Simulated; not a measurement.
## Geometry relaxation, with input and output: C₅F₈ (charge −1) (part 1 of 2)

The run: geometry relaxation of C₅F₈, charge −1, multiplicity 2. Method and program: UKS PBE-D4/def2-SVPD.

The geometry comes from this level: GFN2-xTB. Figures and captions count atoms from 1; the log counts them from 0 in places.

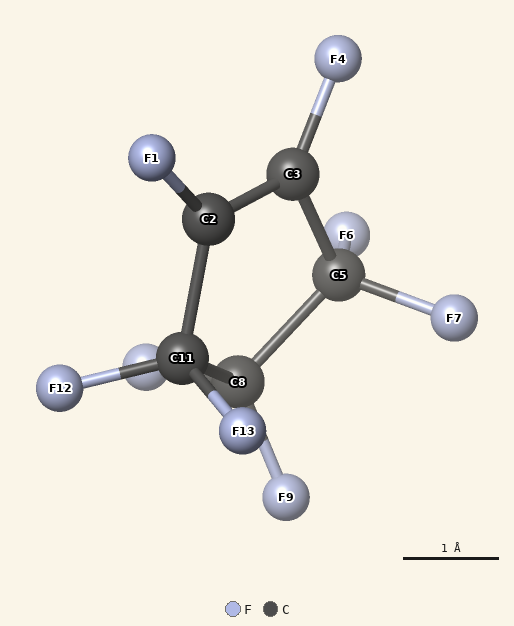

Fig. 1: The starting structure (ball-and-stick view, seen at a tilt; atoms are numbered from 1 in the order of the input). Bond lengths as drawn: C–C 1.33 to 1.57 Å and C–F 1.32 to 1.35 Å.

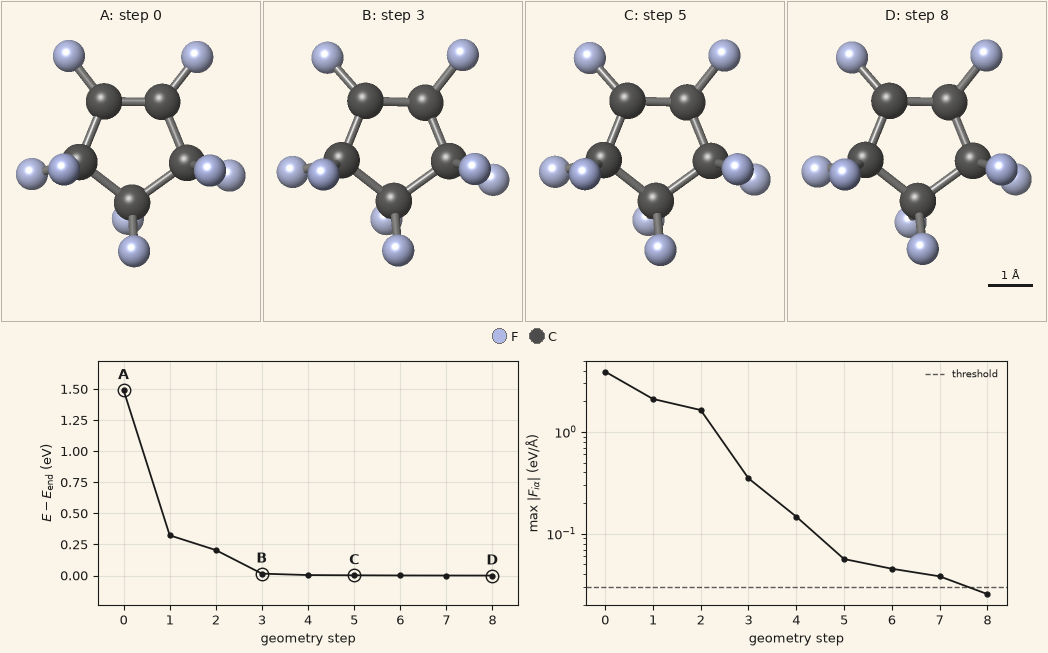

Fig. 2: Frames of the relaxation (ball-and-stick view, seen at a tilt) above the curves, on which the letters mark them (the first geometry is step 0 here and step 1 in the log).

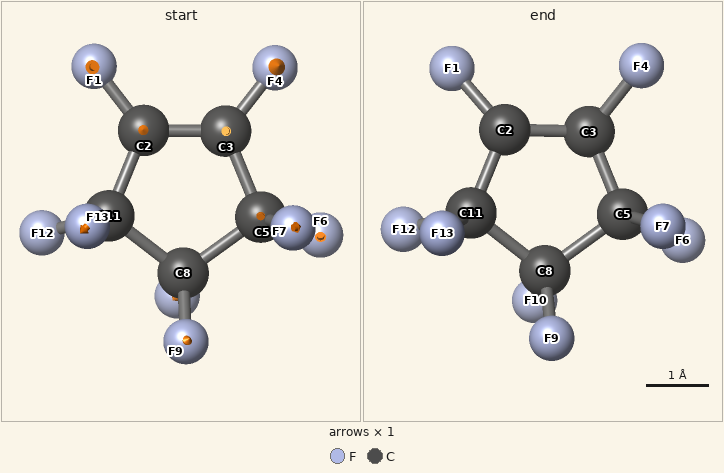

Fig. 3: Before (left) and after (right) the relaxation, at one scale (ball-and-stick view, seen at a tilt). The orange arrows give the displacements, at true length. The energy falls by 1.491 eV in 8 geometry steps. Largest force component: 3.9 eV/Å at the start, 0.026 eV/Å at the end. The largest move after the best rigid fit is that of F4, 0.38 Å. By element the largest moves are F 0.38 Å, C 0.14 Å. Distances before and after: C3–F4 1.317 → 1.400 Å, C2–C3 1.334 → 1.414 Å, C11–F13 1.350 → 1.428 Å, F1–C2 1.317 → 1.393 Å. Among the angles that change: C2–C3–F4 127.6° → 121.1°, F1–C2–C3 127.6° → 121.7°, F6–C5–F7 106.8° → 102.2°. (Atoms are counted from 1 in the order of the input.)

These pictures come from the run below.

Input
```yaml
crystal:
  periodic: [false, false, false]
  atoms:
    - { symbol: F, position_ang: [1.80784, 1.9709, -0.43139] }
    - { symbol: C, position_ang: [1.01389, 0.95134, -0.17768] }
    - { symbol: C, position_ang: [1.36454, -0.30689, 0.09195] }
    - { symbol: F, position_ang: [2.58146, -0.80509, 0.16348] }
    - { symbol: C, position_ang: [0.15971, -1.18815, 0.35877] }
    - { symbol: F, position_ang: [0.23249, -2.38723, -0.23421] }
    - { symbol: F, position_ang: [-0.00734, -1.41557, 1.6787] }
    - { symbol: C, position_ang: [-1.02354, -0.3257, -0.19497] }
    - { symbol: F, position_ang: [-2.1576, -0.49873, 0.48596] }
    - { symbol: F, position_ang: [-1.26016, -0.66088, -1.47597] }
    - { symbol: C, position_ang: [-0.4899, 1.14285, -0.14074] }
    - { symbol: F, position_ang: [-0.95896, 1.88808, -1.15037] }
    - { symbol: F, position_ang: [-0.88698, 1.74086, 1.00231] }
magnetization:
  spin_polarized: true
  initial_magnetization: 1
total_charge: -1
basis:
  gaussian: { orbitals: def2-SVPD }
hamiltonian:
  xc: pbe
  dispersion: d4
relax:
  f_tol: 0.03
  max_steps: 200
```

Command:
```bash
dft run input.yaml --threads 8 --pin off --max-ram 22528MiB --backend cpu --events-out ev --progress --plain --runs-dir out
```

Log
```
The last accepted step is kept in [file] (removed where the run ends without a failure and the disk answers)
Engine: dft, aarch64-unknown-linux-gnu
Functional definition: PBE
  parameter kappa = 0.804
  parameter beta = 0.06672455060314922
  exchange = pbe_x(kappa = kappa, mu = beta*pi^2/3)
  correlation = pbe_c(beta = beta)
2325 factors; their error is unknown
mean field evaluation 1: about -26868.6251 eV, gradient 3.4e1 eV
mean field evaluation 2: about -26852.9646 eV, gradient 6.2e1 eV
mean field evaluation 4: about -26872.3114 eV, gradient 1.3e1 eV
mean field evaluation 8: about -26872.8587 eV, gradient 7.5e0 eV
mean field evaluation 16: about -26873.1238 eV, gradient 2.8e0 eV
mean field evaluation 32: about -26873.1715 eV, gradient 5.8e-6 eV
mean field evaluation 64: about -26873.1253 eV, gradient 1.7e-1 eV
mean field -26873.17150524 eV, -987.5708375279 hartree, gradient 5.8e-6 eV, S^2 0.751618; 6 other end points of the search recorded, 0 dependent functions left out
the calculation of the forces begins
reference -26873.17156025 eV, -987.5708395493 hartree; 52, 51 occupied and 232, 233 virtual orbitals, 2325 factors
relax step   1: F+E_penalty+E_count = -26873.58657687 eV  Δ(F+E_penalty+E_count) = +0.000e0 eV  max|allowed force component| = 3.904e0 eV/Å  Δτ_max = 0.0000 Å  (230 SCF iters, accepted)
these checks for a lower state are left out or cut short: starts, cluster_reference, orbital_swaps, neighbouring_geometries, increment
2325 factors; their error is unknown
mean field -26874.34377348 eV, -987.6139175911 hartree, gradient 3.4e-5 eV, S^2 0.753552; 1 other end points of the search recorded, 0 dependent functions left out
the calculation of the forces begins
reference -26874.34382862 eV, -987.6139196174 hartree; 52, 51 occupied and 232, 233 virtual orbitals, 2325 factors
relax step   2: F+E_penalty+E_count = -26874.75431560 eV  Δ(F+E_penalty+E_count) = -1.168e0 eV  max|allowed force component| = 2.105e0 eV/Å  Δτ_max = 0.1743 Å  (60 SCF iters, accepted)
these checks for a lower state are left out or cut short: starts, cluster_reference, orbital_swaps, neighbouring_geometries, increment
2325 factors; their error is unknown
mean field -26874.46388383 eV, -987.6183315649 hartree, gradient 1.8e-5 eV, S^2 0.757873; 0 other end points of the search recorded, 0 dependent functions left out
the calculation of the forces begins
reference -26874.46394194 eV, -987.6183337004 hartree; 52, 51 occupied and 232, 233 virtual orbitals, 2325 factors
relax step   3: F+E_penalty+E_count = -26874.87295585 eV  Δ(F+E_penalty+E_count) = -1.186e-1 eV  max|allowed force component| = 1.638e0 eV/Å  Δτ_max = 0.1950 Å  (40 SCF iters, accepted)
these checks for a lower state are left out or cut short: starts, cluster_reference, orbital_swaps, neighbouring_geometries, increment
2325 factors; their error is unknown
mean field evaluation 96: about -26874.6536 eV, gradient 1.6e-5 eV
mean field -26874.65358921 eV, -987.6253031090 hartree, gradient 1.6e-5 eV, S^2 0.756086; 0 other end points of the search recorded, 0 dependent functions left out
the calculation of the forces begins
reference -26874.65364734 eV, -987.6253052451 hartree; 52, 51 occupied and 232, 233 virtual orbitals, 2325 factors
relax step   4: F+E_penalty+E_count = -26875.06247296 eV  Δ(F+E_penalty+E_count) = -1.895e-1 eV  max|allowed force component| = 3.498e-1 eV/Å  Δτ_max = 0.0695 Å  (41 SCF iters, accepted)
these checks for a lower state are left out or cut short: starts, cluster_reference, orbital_swaps, neighbouring_geometries, increment
2325 factors; their error is unknown
mean field -26874.66453217 eV, -987.6257052553 hartree, gradient 2.3e-5 eV, S^2 0.755718; 0 other end points of the search recorded, 0 dependent functions left out
the calculation of the forces begins
reference -26874.66459021 eV, -987.6257073882 hartree; 52, 51 occupied and 232, 233 virtual orbitals, 2325 factors
relax step   5: F+E_penalty+E_count = -26875.07396454 eV  Δ(F+E_penalty+E_count) = -1.149e-2 eV  max|allowed force component| = 1.473e-1 eV/Å  Δτ_max = 0.0210 Å  (35 SCF iters, accepted)
these checks for a lower state are left out or cut short: starts, cluster_reference, orbital_swaps, neighbouring_geometries, increment
2325 factors; their error is unknown
mean field -26874.66640915 eV, -987.6257742330 hartree, gradient 2.0e-5 eV, S^2 0.755714; 0 other end points of the search recorded, 0 dependent functions left out
the calculation of the forces begins
reference -26874.66646720 eV, -987.6257763665 hartree; 52, 51 occupied and 232, 233 virtual orbitals, 2325 factors
relax step   6: F+E_penalty+E_count = -26875.07570951 eV  Δ(F+E_penalty+E_count) = -1.745e-3 eV  max|allowed force component| = 5.647e-2 eV/Å  Δτ_max = 0.0159 Å  (34 SCF iters, accepted)
these checks for a lower state are left out or cut short: starts, cluster_reference, orbital_swaps, neighbouring_geometries, increment
2325 factors; their error is unknown
mean field -26874.66815186 eV, -987.6258382765 hartree, gradient 2.0e-5 eV, S^2 0.755792; 0 other end points of the search recorded, 0 dependent functions left out
the calculation of the forces begins
reference -26874.66820995 eV, -987.6258404114 hartree; 52, 51 occupied and 232, 233 virtual orbitals, 2325 factors
relax step   7: F+E_penalty+E_count = -26875.07700731 eV  Δ(F+E_penalty+E_count) = -1.298e-3 eV  max|allowed force component| = 4.534e-2 eV/Å  Δτ_max = 0.0398 Å  (34 SCF iters, accepted)
these checks for a lower state are left out or cut short: starts, cluster_reference, orbital_swaps, neighbouring_geometries, increment
2325 factors; their error is unknown
mean field -26874.66889345 eV, -987.6258655294 hartree, gradient 1.6e-5 eV, S^2 0.755752; 0 other end points of the search recorded, 0 dependent functions left out
the calculation of the forces begins
reference -26874.66895152 eV, -987.6258676636 hartree; 52, 51 occupied and 232, 233 virtual orbitals, 2325 factors
relax step   8: F+E_penalty+E_count = -26875.07755550 eV  Δ(F+E_penalty+E_count) = -5.482e-4 eV  max|allowed force component| = 3.819e-2 eV/Å  Δτ_max = 0.0130 Å  (35 SCF iters, accepted)
these checks for a lower state are left out or cut short: starts, cluster_reference, orbital_swaps, neighbouring_geometries, increment
2325 factors; their error is unknown
mean field evaluation 128: about -26874.6692 eV, gradient 2.4e-1 eV
mean field -26874.66943517 eV, -987.6258854374 hartree, gradient 1.9e-5 eV, S^2 0.755721; 0 other end points of the search recorded, 0 dependent functions left out
the calculation of the forces begins
reference -26874.66949321 eV, -987.6258875701 hartree; 52, 51 occupied and 232, 233 virtual orbitals, 2325 factors
```

Timing: the run behind this (13 atoms in its input) took 68 s of wall time on 8 threads of Arm Neoverse V2, with a peak memory of 1.7 GiB. The host was shared, so the time is rough. The program was a development build.
